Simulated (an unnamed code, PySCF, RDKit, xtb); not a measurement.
# C2H2Mg: a search for the lowest isomer

Task: start from the formula C2H2Mg, draw up candidate structures, narrow them down in stages, and characterise the one that lies lowest at 298.15 K.

Plan: many cheap relaxations first (GFN2-xTB), then density-functional screening, relaxation at PBE0-D4/def2-TZVP, vibrations and a final energy. The numbers are computed, not measured.

6 further runs of the same task are left out: 6 set aside as unsound or not needed.

## (1) Candidates

All bonding patterns within simple valence rules are listed by program: one Lewis structure each, at most two rings and one unusual centre or charged pair. O–O, O–halogen and N–halogen bonds and N–N–N chains are not drawn. That gives 6 candidates.

```tsv
label	SMILES	spin
c269	[C]1[CH2][Mg]1	singlet
c409	C#[C][MgH]	singlet
c468	[C]=[CH][MgH]	singlet
c722	[C]1[CH2][Mg]1	triplet
c741	[C]=[CH][MgH]	triplet
c998	[CH]1=[CH][Mg]1	singlet
```

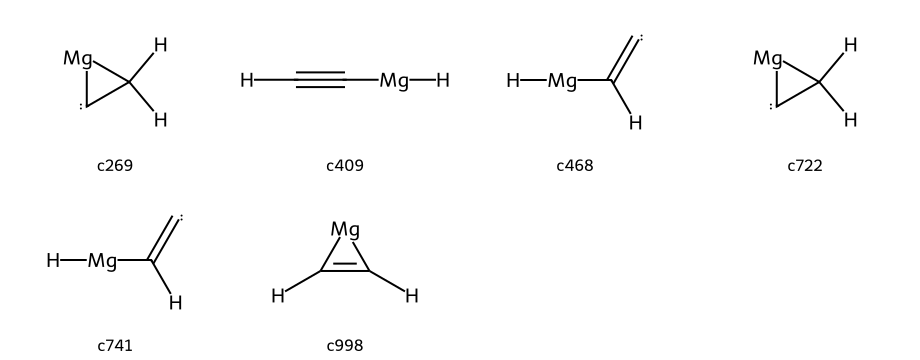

Structural formulas of the candidates.

Candidates are built by distance geometry, with a force field where one applies, in up to four conformers (letters a to d). 10 starts with atoms placed at random are added, to find patterns that the rules miss.

## (2) First filter: tight binding

All 18 starts are relaxed the same way. One of them, c351 (atoms placed at random), in full:

start.xyz

```xyz
5
c351
C     -1.009090     0.591620    -0.105690
C     -0.012820     1.668610    -0.567460
Mg     0.298500    -1.080960     0.363960
H      0.896740    -0.059560     1.314690
H      1.284910     1.083620     0.739910
```

Command:

```
$ xtb start.xyz --gfn 2 --opt
```

Standard output (excerpt; [...] marks lines left out):

```text
* xtb version 6.7.1
[...]
          :  # basis functions                  20          :
[...]
          :  # electrons                        12          :
[...]
          :  Hamiltonian                  GFN2-xTB          :
[...]
          :  net charge                          0          :
          :  unpaired electrons                  0          :
[...]
   *** convergence criteria satisfied after 29 iterations ***
[...]
   *** GEOMETRY OPTIMIZATION CONVERGED AFTER 52 ITERATIONS ***
[...]
   *** convergence criteria satisfied after 3 iterations ***
[...]
         ::                     SUMMARY                     ::
         :::::::::::::::::::::::::::::::::::::::::::::::::::::
         :: total energy              -5.740074896238 Eh    ::
         :: gradient norm              0.000303825429 Eh/a0 ::
         :: HOMO-LUMO gap              4.058899394169 eV    ::
         ::.................................................::
         :: SCC energy                -5.877908347135 Eh    ::
         :: -> isotropic ES            0.031440006675 Eh    ::
         :: -> anisotropic ES          0.009336780390 Eh    ::
         :: -> anisotropic XC          0.005107684948 Eh    ::
         :: -> dispersion             -0.001828673084 Eh    ::
         :: repulsion energy           0.137833450897 Eh    ::
         :: add. restraining           0.000000000000 Eh    ::
         :: total charge               0.000000000000 e     ::
         :::::::::::::::::::::::::::::::::::::::::::::::::::::
[...]
         6        2.0000           -0.3724906             -10.1360 (HOMO)
         7                         -0.2233288              -6.0771 (LUMO)
[...]
     #   Z          covCN         q      C6AA      α(0)
     1   6 C        1.785    -0.191    36.782     9.803
     2   6 C        1.916    -0.095    33.719     9.378
     3  12 Mg       1.661     0.426   108.624    24.511
     4   1 H        0.849    -0.181     9.589     4.853
     5   1 H        0.927     0.041     2.436     2.441
[...]
     #   Z sym  total        # sym  WBO       # sym  WBO       # sym  WBO
 ---------------------------------------------------------------------------
     1   6 C    3.856 --     2 C    2.915     3 Mg   0.816     4 H    0.114
     2   6 C    3.975 --     1 C    2.915     5 H    0.948     3 Mg   0.101
     3  12 Mg   1.793 --     4 H    0.838     1 C    0.816     2 C    0.101
     4   1 H    0.964 --     3 Mg   0.838     1 C    0.114
     5   1 H    0.996 --     2 C    0.948
 ---------------------------------------------------------------------------
[...]
molecular dipole:
                 x           y           z       tot (Debye)
 q only:        0.012      -0.326       0.286
   full:        0.014      -0.150       0.143       0.528
molecular quadrupole (traceless):
[...]
          | TOTAL ENERGY               -5.740074896238 Eh   |
          | GRADIENT NORM               0.000303825429 Eh/α |
          | HOMO-LUMO GAP               4.058899394169 eV   |
           -------------------------------------------------
[...]
```

## (3) Distinct minima at GFN2-xTB

18 of the 18 relaxations converged; 11 ended on a minimum already found. 7 distinct structures remain:

```tsv
label	start	SMILES after	spin	energy (kcal/mol)	note
c351	random and drawn	C#[C][MgH]	singlet	0.0	
c880	random and drawn	[CH][CH][Mg] ‡	singlet	26.0	
c552	random and drawn	[CH2][C][Mg] ‡	singlet	27.6	
c722a	drawn	[CH2][C][Mg] ‡	triplet	60.8	bonds changed
c744	random	[C][CH][H][Mg] ‡	singlet	61.9	
c741a	drawn	[CH]1=[CH][Mg]1	triplet	67.5	bonds changed
c741b	drawn	[CH][C][MgH] ‡	triplet	73.6	H-bridged
```

‡ marks the bonded skeleton alone, with all bonds drawn single: no Lewis structure was assigned that passes a check against the bond lengths.

GFN2-xTB has no spin polarisation, so it can't rank spin states and is rough for open shells.

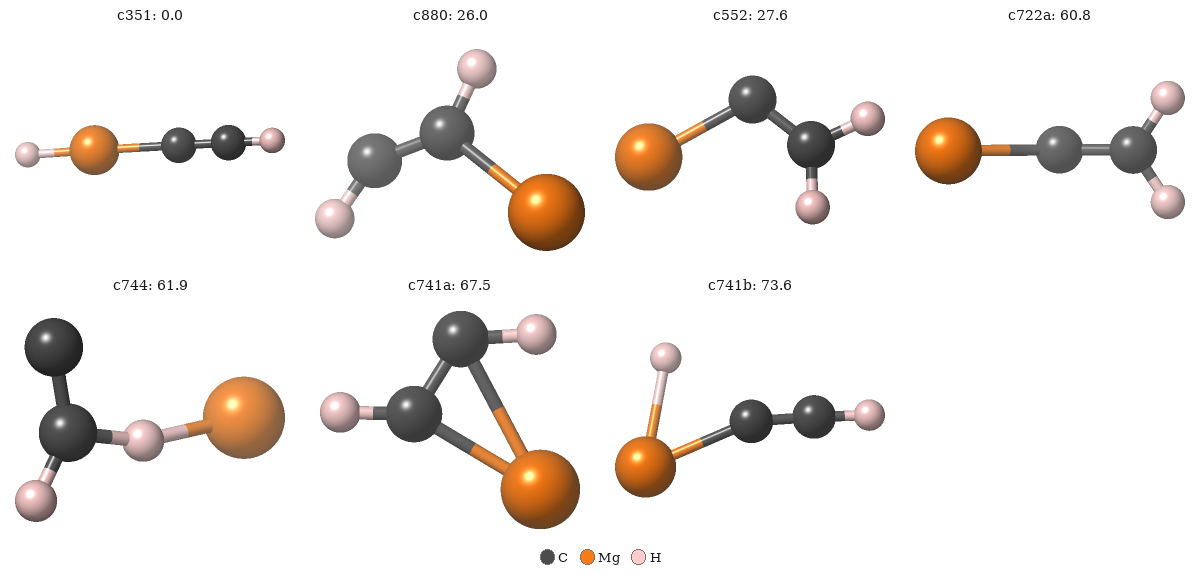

The 7 lowest minima that did not fall apart, with their GFN2-xTB energies in kcal/mol.

## (4) Single points on the low minima

A choice of the minima (the low ones first, few conformers of a pattern, up to a cap) and the lowest that fell apart get a single point at r2SCAN-D4/def2-SVP on the tight-binding geometry, and one at HF/STO-3G for comparison. The lowest singlets are also tried as triplets at the same geometry (label ending in t). The first, c351:

input.yaml

```yaml
crystal:
  periodic: [false, false, false]
  atoms:
    - symbol: C
      position_ang: [0.286643, 0.784335, 0.061848]
    - symbol: C
      position_ang: [0.260772, 1.694472, -0.728305]
    - symbol: Mg
      position_ang: [0.327248, -0.767166, 1.395331]
    - symbol: H
      position_ang: [0.348020, -2.002086, 2.439150]
    - symbol: H
      position_ang: [0.235558, 2.493774, -1.422613]
basis:
  gaussian:
    orbitals: def2-SVP
magnetization:
  spin_polarized: false
scf:
  lower_state_search: "off"
hamiltonian:
  xc: {name: r2SCAN}
  dispersion: d4
```

Command:

```
$ dft run input.yaml --threads 2 --pin off --max-ram 4350MiB --events-out events.jsonl --progress --plain --runs-dir runs
```

Standard output:

```text
Warning: RAYON_NUM_THREADS=2 ignored (pool sized by the plan → 2); use --threads N
Functional definition: r2SCAN
  name "r2SCAN"
  parameter k0 = 0.174
  parameter k1 = 0.065
  parameter a1 = 4.9479
  exchange = r2scan_x(k0 = k0, k1 = k1, a1 = a1)
  correlation = r2scan_c
these checks for a lower state are left out or cut short: stability, starts, cluster_reference, orbital_swaps, neighbouring_geometries, increment
611 factors; their error is unknown
mean field evaluation 1: about -7536.9454 eV, gradient 4.3e1 eV
mean field evaluation 2: about -7526.0093 eV, gradient 7.2e1 eV
mean field evaluation 4: about -7542.2541 eV, gradient 1.7e1 eV
mean field evaluation 8: about -7542.9405 eV, gradient 9.3e-2 eV
mean field -7542.94056122 eV, -277.1979528362 hartree, gradient 6.3e-6 eV, S^2 0.000000; 0 other end points of the search recorded, 0 dependent functions left out
reference -7542.94057526 eV, -277.1979533522 hartree; 13, 13 occupied and 43, 43 virtual orbitals, 611 factors
Total energy: -7542.95651442 eV, -277.1985391053 hartree
Checks for a lower state left out: stability, starts, cluster_reference, orbital_swaps, neighbouring_geometries, increment
```

Wall time 0.76 s (2 threads of Intel Xeon at 2.70GHz, shared host).

Relative energies in kcal/mol, each column from its lowest structure that stays in one piece:

```tsv
label	SMILES	spin	GFN2-xTB	HF/STO-3G	r2SCAN-D4/def2-SVP
c351	C#[C][MgH]	singlet	0.0	0.0	0.0
c722a	[CH2][C][Mg] ‡	triplet	60.8	45.7	22.4
c880	[CH][CH][Mg] ‡	singlet	26.0	98.3	24.0
c552	[CH2][C][Mg] ‡	singlet	27.6	86.1	35.4
c880t	[CH][CH][Mg] ‡	triplet	–	–	42.0
c351t	C#[C][MgH]	triplet	–	–	111.0
```

‡ marks the bonded skeleton alone, with all bonds drawn single: no Lewis structure was assigned that passes a check against the bond lengths.

## (5) A second chance for lost patterns

Some ordinary bonding patterns rearranged or fell apart under GFN2-xTB. Their starts are relaxed at r2SCAN-D4/def2-SVP instead (label ending in r). The first, c998ar:

input.yaml

```yaml
basis:
  gaussian:
    orbitals: def2-SVP
crystal:
  periodic: [false, false, false]
  atoms:
    - {symbol: C, position_ang: [-0.749053, 1.306011, -1.519568]}
    - {symbol: C, position_ang: [0.444143, 0.661599, -1.427518]}
    - {symbol: Mg, position_ang: [0.717527, 2.575352, -2.085835]}
    - {symbol: H, position_ang: [-1.833614, 1.290371, -1.334385]}
    - {symbol: H, position_ang: [0.972848, -0.203050, -1.223443]}
hamiltonian:
  xc: r2scan
  dispersion: d4
scf:
  lower_state_search: "off"
relax:
  f_tol: 0.01
```

Command:

```
$ dft run input.yaml --threads 2 --pin off --max-ram 4350MiB --events-out events.jsonl --progress --plain --runs-dir runs
```

Standard output (excerpt; [...] marks lines left out):

```text
Warning: RAYON_NUM_THREADS=2 ignored (pool sized by the plan → 2); use --threads N
[...]
[... 2 set-up lines as earlier in the session ...]
[...]
611 factors; their error is unknown
[...]
mean field -7540.51443241 eV, -277.1087942469 hartree, gradient 9.7e-6 eV, S^2 0.000000; 0 other end points of the search recorded, 0 dependent functions left out
[...]
reference -7540.51444517 eV, -277.1087947158 hartree; 13, 13 occupied and 43, 43 virtual orbitals, 611 factors
relax step   1: F+E_penalty+E_count = -7540.53011418 eV  Δ(F+E_penalty+E_count) = +0.000e0 eV  max|allowed force component| = 3.172e0 eV/Å  Δτ_max = 0.0000 Å  (45 SCF iters, accepted)
[...]
relax step   4: F+E_penalty+E_count = -7541.11322272 eV  Δ(F+E_penalty+E_count) = -3.182e-2 eV  max|allowed force component| = 6.169e-1 eV/Å  Δτ_max = 0.0521 Å  (26 SCF iters, accepted)
[...]
relax step  14: F+E_penalty+E_count = -7541.23233767 eV  Δ(F+E_penalty+E_count) = -6.585e-6 eV  max|allowed force component| = 1.497e-2 eV/Å  Δτ_max = 0.0013 Å  (14 SCF iters, accepted)
[...]
relax step  15: F+E_penalty+E_count = -7541.23234037 eV  Δ(F+E_penalty+E_count) = -2.705e-6 eV  max|allowed force component| = 2.356e-4 eV/Å  Δτ_max = 0.0002 Å  (12 SCF iters, accepted)
Total energy: -7541.23235209 eV, -277.1351773084 hartree
Atom 0 at    -0.698671     1.458583    -1.548032 Å, force     0.000228    -0.000041    -0.000143 eV/Å
Atom 1 at     0.521849     0.797848    -1.489967 Å, force    -0.000236     0.000127     0.000063 eV/Å
Atom 2 at     0.770617     2.661654    -2.126465 Å, force     0.000018     0.000036     0.000004 eV/Å
Atom 3 at    -1.650275     0.967460    -1.266888 Å, force    -0.000087    -0.000018     0.000089 eV/Å
Atom 4 at     0.608331    -0.255262    -1.159397 Å, force     0.000077    -0.000105    -0.000013 eV/Å
Dipole moment:     0.505529     0.902404    -0.357491 e Å
Checks for a lower state left out: stability, starts, cluster_reference, orbital_swaps, neighbouring_geometries, increment
```

Run time: 13 s. Hardware: 2 threads of Intel Xeon at 2.70GHz, shared host.

Energies at r2SCAN-D4/def2-SVP after that relaxation, from the lowest structure of the screen (which was not relaxed at this level):

```tsv
label	SMILES	spin	energy (kcal/mol)
c998ar	[CH]1=[CH][Mg]1	singlet	39.8
```

## (6) Relaxing the best candidates

3 candidates are relaxed at PBE0-D4/def2-TZVP (chosen among the lowest in one piece, with other spins of them). The first, c351:

input.yaml

```yaml
crystal:
  periodic: [false, false, false]
  atoms:
    - {symbol: C, position_ang: [0.286643, 0.784335, 0.061848]}
    - {symbol: C, position_ang: [0.260772, 1.694472, -0.728305]}
    - {symbol: Mg, position_ang: [0.327248, -0.767166, 1.395331]}
    - {symbol: H, position_ang: [0.348020, -2.002086, 2.439150]}
    - {symbol: H, position_ang: [0.235558, 2.493774, -1.422613]}
basis:
  gaussian: {orbitals: def2-TZVP}
hamiltonian: {xc: {name: PBE0}, dispersion: d4}
scf: {lower_state_search: off}
relax: {f_tol: 0.003}
```

Command:

```
$ dft run input.yaml --threads 2 --pin off --max-ram 4350MiB --events-out events.jsonl --progress --plain --runs-dir runs
```

Standard output (excerpt; [...] marks lines left out):

```text
Warning: RAYON_NUM_THREADS=2 ignored (pool sized by the plan → 2); use --threads N
[...]
Functional definition: PBE0
  name "PBE0"
[...]
736 factors; their error is unknown
[...]
mean field -7543.76686518 eV, -277.2283189466 hartree, gradient 5.7e-6 eV, S^2 0.000000; 0 other end points of the search recorded, 0 dependent functions left out
[...]
reference -7543.76690090 eV, -277.2283202593 hartree; 13, 13 occupied and 93, 93 virtual orbitals, 736 factors
relax step   1: F+E_penalty+E_count = -7543.82341677 eV  Δ(F+E_penalty+E_count) = +0.000e0 eV  max|allowed force component| = 9.218e-1 eV/Å  Δτ_max = 0.0000 Å  (14 SCF iters, accepted)
[...]
relax step   6: F+E_penalty+E_count = -7543.86330439 eV  Δ(F+E_penalty+E_count) = -2.351e-6 eV  max|allowed force component| = 8.827e-3 eV/Å  Δτ_max = 0.0012 Å  (22 SCF iters, accepted)
[...]
relax step   7: F+E_penalty+E_count = -7543.86330528 eV  Δ(F+E_penalty+E_count) = -8.803e-7 eV  max|allowed force component| = 1.139e-4 eV/Å  Δτ_max = 0.0002 Å  (22 SCF iters, accepted)
Total energy: -7543.86334088 eV, -277.2318643630 hartree
Atom 0 at     0.283116     0.780329     0.057210 Å, force    -0.000060     0.000114    -0.000065 eV/Å
Atom 1 at     0.259866     1.701541    -0.734381 Å, force     0.000094    -0.000089     0.000020 eV/Å
Atom 2 at     0.321721    -0.752535     1.374409 Å, force     0.000007    -0.000030     0.000012 eV/Å
Atom 3 at     0.354057    -2.036666     2.477848 Å, force     0.000001    -0.000014     0.000019 eV/Å
Atom 4 at     0.239481     2.510660    -1.429674 Å, force    -0.000042     0.000018     0.000014 eV/Å
Dipole moment:    -0.000329     0.013109    -0.011257 e Å
Checks for a lower state left out: stability, starts, cluster_reference, orbital_swaps, neighbouring_geometries, increment
```

It took 7.2 s on 2 threads of Intel Xeon at 2.70GHz, shared host.

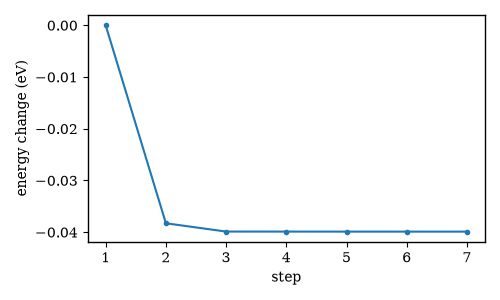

Energy along the run, all evaluated steps.

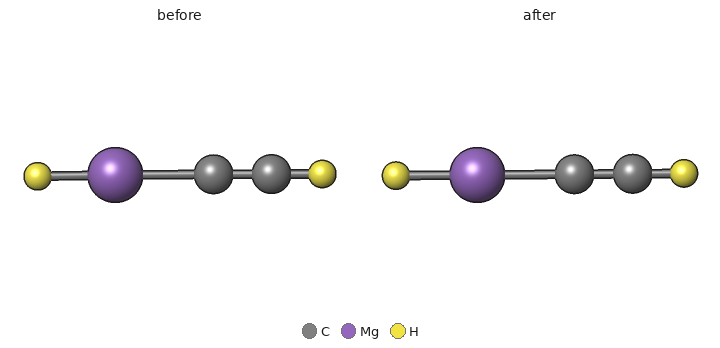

Before and after, at one scale.

After the run. Bond lengths: C1–C2 1.215 Å, C1–Mg3 2.021 Å, Mg3–H4 1.693 Å, C2–H5 1.067 Å. Angles: C2–C1–Mg3 180.0°, C1–C2–H5 180.0°, C1–Mg3–H4 180.0°.

## (7) The relaxed candidates

```tsv
label	spin	r2SCAN-D4/def2-SVP (kcal/mol)	PBE0-D4/def2-TZVP, relaxed (kcal/mol)	time	note
c351	singlet	0.0	0.0	7.2 s	
c880	singlet	24.0	7.5	23 s	fell apart ([CH][CH].[Mg] ‡)
c722a	triplet	22.4	22.3	23 s
```

‡ marks the bonded skeleton alone, with all bonds drawn single: no Lewis structure was assigned that passes a check against the bond lengths.

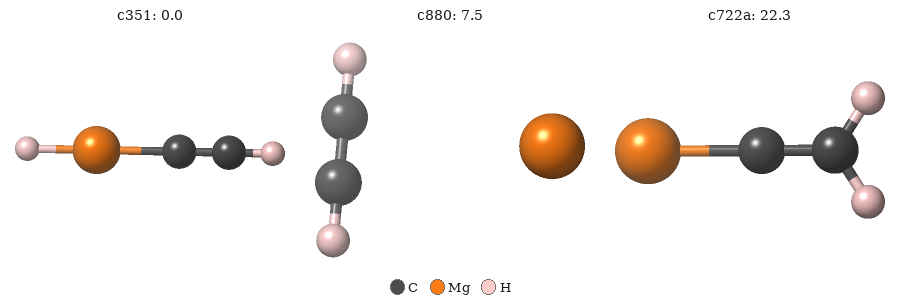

The relaxed structures, with energies at PBE0-D4/def2-TZVP in kcal/mol.

## (8) Vibrations and thermal terms

The lowest few in one piece go on as finalists (c880 drops out). Harmonic vibrations at PBE0-D4/def2-TZVP test each finalist and give the zero-point energy and the thermal terms. The first, c351:

input.yaml

```yaml
crystal:
  periodic: [false, false, false]
  atoms:
    - {symbol: C, position_ang: [0.000000, 0.000000, -0.447921]}
    - {symbol: C, position_ang: [0.000000, 0.000000, -1.662742]}
    - {symbol: Mg, position_ang: [0.000000, 0.000000, 1.573508]}
    - {symbol: H, position_ang: [0.000000, 0.000000, 3.266911]}
    - {symbol: H, position_ang: [0.000000, 0.000000, -2.729757]}
basis:
  gaussian: {orbitals: def2-TZVP}
phonons: {}
scf: {lower_state_search: "off"}
hamiltonian: {xc: pbe0, dispersion: d4}
```

Command:

```
$ dft run input.yaml --threads 2 --pin off --max-ram 4350MiB --events-out events.jsonl --progress --plain --runs-dir runs
```

Standard output (excerpt; [...] marks lines left out):

```text
Warning: RAYON_NUM_THREADS=2 ignored (pool sized by the plan → 2); use --threads N
[... 2 set-up lines as earlier in the session ...]
[...]
736 factors; their error is unknown
[...]
mean field -7543.80724075 eV, -277.2298027213 hartree, gradient 5.6e-6 eV, S^2 0.000000; 0 other end points of the search recorded, 0 dependent functions left out
[...]
reference -7543.80727635 eV, -277.2298040296 hartree; 13, 13 occupied and 93, 93 virtual orbitals, 736 factors
[...]
736 factors; their error is unknown
mean field -7543.80723482 eV, -277.2298025035 hartree, gradient 1.7e-6 eV, S^2 0.000000; 0 other end points of the search recorded, 0 dependent functions left out
[...]
reference -7543.80727042 eV, -277.2298038118 hartree; 13, 13 occupied and 93, 93 virtual orbitals, 736 factors
[...]
736 factors; their error is unknown
[...]
reference -7543.80715507 eV, -277.2297995729 hartree; 13, 13 occupied and 93, 93 virtual orbitals, 736 factors
Total energy: -7543.86334088 eV, -277.2318643630 hartree
Atom 0 at     0.000000     0.000000    -0.447921 Å, force     0.000000    -0.000000    -0.000231 eV/Å
Atom 1 at     0.000000     0.000000    -1.662742 Å, force    -0.000000     0.000000     0.000173 eV/Å
Atom 2 at     0.000000     0.000000     1.573508 Å, force    -0.000000     0.000000     0.000030 eV/Å
Atom 3 at     0.000000     0.000000     3.266911 Å, force     0.000000     0.000000     0.000028 eV/Å
Atom 4 at     0.000000     0.000000    -2.729757 Å, force     0.000000    -0.000000    -0.000000 eV/Å
Dipole moment:    -0.000000     0.000000    -0.017282 e Å
Vibrations: 158.40 158.40 342.70 342.70 517.72 710.73 710.73 1652.54 2088.47 3449.97 cm⁻¹, zero-point energy 0.628126 eV
Checks for a lower state left out: stability, starts, cluster_reference, orbital_swaps, neighbouring_geometries, increment
```

Run time: 29 s. Hardware: 2 threads of Intel Xeon at 2.70GHz, shared host.

## (9) Thermal terms of the finalists

At 298.15 K and 1 atm, ideal gas, rigid rotor and harmonic oscillator:

```tsv
label	SMILES	spin	point group	lowest mode (cm⁻¹)	zero-point (kcal/mol)	G − E (kcal/mol)
c351	C#[C][MgH]	singlet	C∞v	158	14.5	-0.6
c722a	[CH2][C][Mg] ‡	triplet	C2v	182	17.0	0.8
```

‡ marks the bonded skeleton alone, with all bonds drawn single: no Lewis structure was assigned that passes a check against the bond lengths.

## (10) Energies at the top level

Each finalist gets a single point at CCSD(T)/def2-TZVPP.

c351, CCSD(T)/def2-TZVPP:

input.yaml

```yaml
crystal:
  periodic: [false, false, false]
  atoms:
    - symbol: C
      position_ang: [0.000000, 0.000000, -0.447921]
    - symbol: C
      position_ang: [0.000000, 0.000000, -1.662742]
    - symbol: Mg
      position_ang: [0.000000, 0.000000, 1.573508]
    - symbol: H
      position_ang: [0.000000, 0.000000, 3.266911]
    - symbol: H
      position_ang: [0.000000, 0.000000, -2.729757]
basis:
  gaussian:
    orbitals: def2-TZVPP
correlation:
  method: ccsd_t
  frozen_orbitals: {H: 0, Mg: 1, C: 1}
```

Command:

```
$ dft run input.yaml --threads 2 --pin off --max-ram 4350MiB --events-out events.jsonl --progress --plain --runs-dir runs
```

Standard output (excerpt; [...] marks lines left out):

```text
Warning: RAYON_NUM_THREADS=2 ignored (pool sized by the plan → 2); use --threads N
Functional definition: HF
  name "HF"
[...]
812 factors; integrals over basis functions are off by at most 1.6e-3 eV
[...]
mean field -7523.04222319 eV, -276.4667024011 hartree, gradient 1.8e-6 eV, S^2 0.000000; 0 other end points of the search recorded, 0 dependent functions left out
3 core orbitals not correlated: weight in the atoms' cores, before any rotation towards them, 1.000 or more for the frozen orbitals, at most 0.000 for the correlated occupied ones
reference -7523.04222319 eV, -276.4667024011 hartree; 10, 10 occupied and 109, 109 virtual orbitals, 812 factors
second order -13.70154018 eV of doubles, -0.00000000 eV of singles
cycle   1  -13.84622765 eV  change   -1.4e-1 eV  update   8.5e-2
[...]
cycle   9  -14.28234119 eV  change   -2.4e-6 eV  update   8.6e-6
perturbative correction -0.53751823 eV, -0.0197534307 hartree
Total energy: -7537.86208261 eV, -277.0113221894 hartree
```

Run time: 3.9 s. Hardware: 2 threads of Intel Xeon at 2.70GHz, shared host.

## (11) c722a at CCSD(T)/def2-TZVPP

input.yaml

```yaml
crystal:
  periodic: [false, false, false]
  atoms:
    - {symbol: C, position_ang: [-0.645038, 0.888557, -1.440251]}
    - {symbol: C, position_ang: [0.545671, 1.406798, -1.601917]}
    - {symbol: Mg, position_ang: [-2.495112, 0.083347, -1.189041]}
    - {symbol: H, position_ang: [1.456166, 0.800026, -1.605514]}
    - {symbol: H, position_ang: [0.706311, 2.479768, -1.743751]}
basis:
  gaussian:
    orbitals: def2-TZVPP
magnetization:
  spin_polarized: true
  initial_magnetization: 2
correlation:
  method: ccsd_t
  frozen_orbitals: {H: 0, Mg: 1, C: 1}
scf:
  omitted_lower_state_checks: [cluster_reference]
```

Command:

```
$ dft run input.yaml --threads 2 --pin off --max-ram 4350MiB --events-out events.jsonl --progress --plain --runs-dir runs
```

Standard output (excerpt; [...] marks lines left out):

```text
Warning: RAYON_NUM_THREADS=2 ignored (pool sized by the plan → 2); use --threads N
[... 2 set-up lines as earlier in the session ...]
[...]
816 factors; integrals over basis functions are off by at most 1.1e-3 eV
[...]
mean field -7522.61291266 eV, -276.4509255300 hartree, gradient 2.7e-6 eV, S^2 2.170217; 0 other end points of the search recorded, 0 dependent functions left out
3 core orbitals not correlated: weight in the atoms' cores, before any rotation towards them, 1.000 or more for the frozen orbitals, at most 0.000 for the correlated occupied ones
reference -7522.61291266 eV, -276.4509255300 hartree; 11, 9 occupied and 108, 110 virtual orbitals, 816 factors
second order -12.46646667 eV of doubles, -0.00000000 eV of singles
cycle   1  -12.95031201 eV  change   -4.8e-1 eV  update   8.5e-2
[...]
cycle  11  -13.42650052 eV  change   -2.1e-5 eV  update   2.0e-5
perturbative correction -0.46431102 eV, -0.0170631153 hartree
Total energy: -7536.50372420 eV, -276.9614034385 hartree
Checks for a lower state left out: cluster_reference
```

Run time: 38 s. Hardware: 2 threads of Intel Xeon at 2.70GHz, shared host; peak memory 1.4 GiB.

(Part 1 of 2 ends here.)
